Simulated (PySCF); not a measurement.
**CH4O (SMILES CO): CCSDT/STO-3G**

What is the vertical singlet–triplet gap of CH4O at CCSDT/STO-3G? Input form: a Python script.

The calculation is run with PySCF 2.14.0.

8 further runs of the same task are left out: 8 set aside as unsound or not needed.

## (1) The system as given

CH4O has 6 atoms, charge 0, and is taken as a singlet. SMILES: `CO`. The coordinates come from a PBE0-D4/def2-TZVP relaxation.

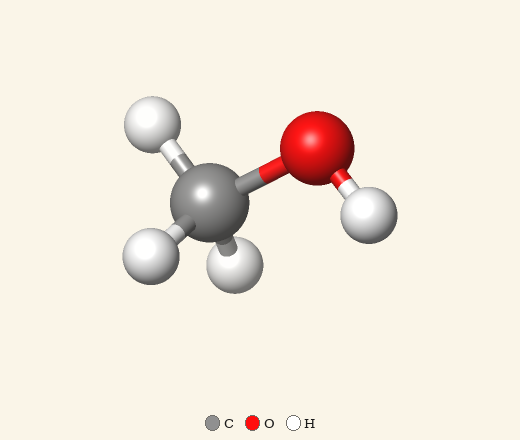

The structure, seen from a chosen angle (carbon grey, oxygen red, hydrogen white).

## (2) A single-point energy at CCSDT/STO-3G

File job.py:

```python
from pyscf import gto, scf, cc

molecule = gto.M(
    atom=[
    ('C', (-0.088400, -0.207400, -0.275700)),
    ('O', (-0.165000, 0.316500, 1.030100)),
    ('H', (-0.864700, -0.968400, -0.360900)),
    ('H', (0.878800, -0.683600, -0.479200)),
    ('H', (-0.272700, 0.554400, -1.043400)),
    ('H', (0.512100, 0.988500, 1.129100)),
],
    max_memory=1860,
    spin=0,
    verbose=3,
    charge=0,
    basis='sto-3g',
)

myscf = scf.RHF(molecule)
myscf.conv_tol = 1e-10
myscf.kernel()
if not myscf.converged:
    myscf = myscf.newton().run(myscf.mo_coeff, myscf.mo_occ)

mycc = cc.CCSDT(myscf, frozen=2)
mycc.kernel()
e_final = mycc.e_tot
print('Final energy', e_final)
```

Started as:

```console
$ OMP_NUM_THREADS=1 python job.py
```

Standard output:

```text
converged SCF energy = -113.546797110374
_make_eris_incore_RCCSDT

WARN: A large `blksize` is being used, which may cause large memory consumption
      for storing contraction intermediates. If memory is sufficient, consider using
      `pyscf.cc.rccsdt_highm.RCCSDT` instead.

RCCSDT converged
E(RCCSDT) = -113.6649774286657   E_corr = -0.1181803182914824
E_corr(same-spin) = -0.00685906428601862
E_corr(oppo-spin) = -0.111321254005464
Final energy -113.66497742866565
```

Wall time 0.76 s (1 thread of Arm Neoverse V2, shared host); peak memory 0.11 GiB.

## (3) The triplet

File geometry.xyz:

```xyz
6

C     -0.088400    -0.207400    -0.275700
O     -0.165000     0.316500     1.030100
H     -0.864700    -0.968400    -0.360900
H      0.878800    -0.683600    -0.479200
H     -0.272700     0.554400    -1.043400
H      0.512100     0.988500     1.129100
```

File run.py:

```python
from pyscf import gto, cc

molecule = gto.M(
    atom='geometry.xyz',
    basis='sto-3g',
    verbose=3,
    max_memory=1860,
    spin=2,
    charge=0,
)

mf = molecule.UHF()
mf.conv_tol = 1e-10
mf.kernel()
if not mf.converged:
    mf = mf.newton().run(mf.mo_coeff, mf.mo_occ)

mycc = cc.CCSDT(mf, frozen=2)
mycc.kernel()
e_tot = mycc.e_tot
print(f'total energy: {e_tot:.8f} hartree')
```

Started as:

```console
$ OMP_NUM_THREADS=1 python run.py
```

Standard output:

```text
WARN: HOMO 0.407319950333162 >= LUMO -0.300468547503831

converged SCF energy = -113.175866518479  <S^2> = 2.0075063  2S+1 = 3.005
_make_eris_incore_UCCSDT

WARN: A large `blksize_v_aaa` is being used, which may cause large memory consumption
      for storing contraction intermediates. If memory is sufficient, consider using
      `pyscf.cc.uccsdt_highm.UCCSDT` instead.

WARN: A large `blksize_v_aab` is being used, which may cause large memory consumption
      for storing contraction intermediates. If memory is sufficient, consider using
      `pyscf.cc.uccsdt_highm.UCCSDT` instead.

UCCSDT converged
E(UCCSDT) = -113.2813455569817   E_corr = -0.1054790385022454
E_corr(same-spin) = -0.0072835546547974
E_corr(oppo-spin) = -0.098195483847448
total energy: -113.28134556 hartree
```

It took 1.6 s on 1 thread of Arm Neoverse V2, shared host; peak memory 0.12 GiB.

## (4) What came out

Level: CCSDT/STO-3G, 2 core orbitals frozen.

| quantity | value |
| --- | --- |
| singlet: total energy | -113.66498 Eh |
| singlet: dipole moment (Hartree–Fock density) | 1.48 D |
| singlet: HOMO energy (Hartree–Fock orbitals) | -9.68 eV |
| singlet: LUMO energy (Hartree–Fock orbitals) | 16.04 eV |
| singlet: HOMO–LUMO gap (Hartree–Fock orbitals) | 25.72 eV |
| singlet: correlation energy (2 core orbitals frozen) | -118.2 mEh |
| singlet: T1 diagnostic | 0.005 |
| triplet: total energy | -113.28135 Eh |
| triplet: dipole moment (Hartree–Fock density) | 0.67 D |
| triplet: correlation energy (2 core orbitals frozen) | -105.5 mEh |
| triplet: ⟨S²⟩ of the reference determinant | 2.008 |
| triplet: T1 diagnostic | 0.015 |
| vertical energy of the triplet above the singlet | 10.439 eV |

At this shape the triplet lies 10.44 eV (1007 kJ/mol) above the singlet. In a minimal basis such a difference can be off by several eV, whatever the method. Mulliken charges (singlet) of the mean-field density run from -0.31 on O2 to +0.19 on H6; they depend strongly on the basis.
